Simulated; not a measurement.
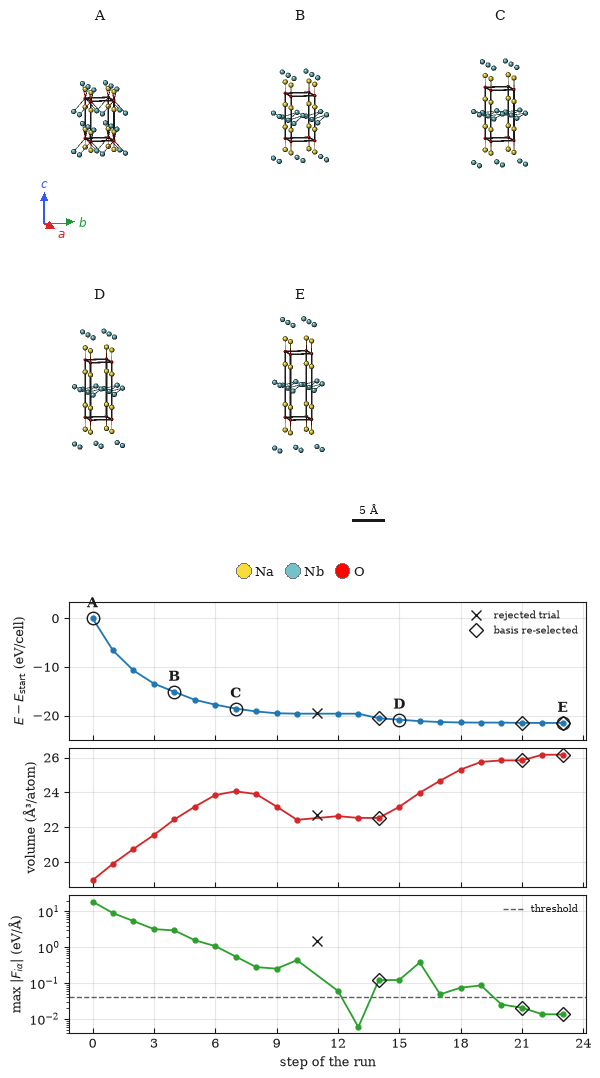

Frames of a relaxation of solid Na$_{2}$Nb$_{2}$O (a generated structure, set up in P-4m2) (coarse preliminary run), marked on the history of the run. A ball-and-stick model of the cell of the calculation, seen slightly off an axis.

Theory: DFT PBE, scalar-relativistic, plane waves, PAW. Set-up: plane-wave cutoff 420 eV; k-point mesh 4 × 4 × 4; occupations gaussian; smearing width 0.1 eV; collinear spin; cell and atoms relaxed; force threshold 0.04 eV/Å; at most 70 steps.

**Describe the path.**

The largest moves relative to the cell, 1.49 Å, are those of Nb atoms. Largest moves by element: Nb 1.49 Å, Na 0.30 Å. O stays in place. The drawn cell changes as follows: a = b 3.817 → 3.501 Å (−8.3 %), c 6.508 → 10.673 Å (+64.0 %); the volume changes by +38.0 %. Some distances before and after: Nb–O 2.847 → 5.253 Å, Na–Nb 2.022 → 3.376 Å, Na–Na 2.888 → 4.131 Å, Nb–Nb 3.535 → 2.592 Å. The space group stays P-4m2 (No. 115). Over 19 accepted moves (23 points after the start) the energy falls by 21.496 eV per cell of the calculation. Largest force component: 19 eV/Å at the start, 0.014 eV/Å at the end. The pressure goes from 50.92 to 0.12 GPa. The line search rejected the trial step at point 11 of the run. At 3 points the geometry stayed and the basis and grid were re-selected for the new cell (energy shift of 0.937 eV per cell of the calculation at most each time). The run may lie on a higher electronic state than the lowest, so the end point isn't shown to be the ground-state structure. From step 0 to 4: Nb atoms move most (0.80 Å), volume +18.4 %, energy −15.106 eV per cell of the calculation. From step 4 to 7: Nb atoms move most (0.30 Å), volume +7.2 %, energy −3.438 eV per cell of the calculation. From step 7 to 15: Na atoms move most (0.20 Å), volume −3.7 %, energy −2.287 eV per cell of the calculation. From step 15 to 23: Na atoms move most (0.17 Å), volume +12.9 %, energy −0.665 eV per cell of the calculation.

```tsv
step	E − E(0), meV/atom	largest force component, eV/Å	pressure, GPa	volume, Å³/atom	note
0	0.00	18.9549	50.92	18.960	
1	-1321.52	9.0021	30.36	19.908	
2	-2140.15	5.4135	18.82	20.754	
3	-2680.79	3.2271	12.76	21.558	
4	-3021.20	2.9631	9.24	22.447	
5	-3347.84	1.5824	6.96	23.181	
6	-3547.18	1.0819	4.29	23.850	
7	-3708.89	0.5550	2.52	24.062	
8	-3826.97	0.2816	1.14	23.905	
9	-3900.94	0.2538	0.31	23.188	
10	-3917.57	0.4391	0.47	22.428	
11	-3895.38	1.5302	-2.30	22.677	rejected
12	-3918.94	0.0611	-0.32	22.638	
13	-3919.15	0.0060	-0.04	22.537	
14	-4106.53	0.1218	7.04	22.537	same geometry, new basis
15	-4166.24	0.1230	5.29	23.172	
16	-4224.17	0.3779	3.62	23.981	
17	-4262.00	0.0490	1.80	24.673	
18	-4280.66	0.0751	0.86	25.313	
19	-4284.36	0.0865	0.03	25.750	
20	-4284.32	0.0254	0.00	25.839	
21	-4297.59	0.0208	0.47	25.839	same geometry, new basis
22	-4298.95	0.0136	0.12	26.165	
23	-4299.21	0.0135	0.12	26.165	same geometry, new basis
```

Limits of the set-up: the k-point mesh is coarse for a cell with partly filled bands.

Run time: the PBE cell relaxation behind this (5 atoms in its input) took 15 min of wall time on one thread of Intel Xeon at 2.5 GHz (Skylake/Cascade Lake), with a peak memory of 0.46 GiB. Launch command: `dft run input.yaml --threads 1 --pin off --max-ram 2560MiB --backend cpu --events-out ev --progress --plain --runs-dir out`. The host was shared, so the time is rough. The program was a development build.
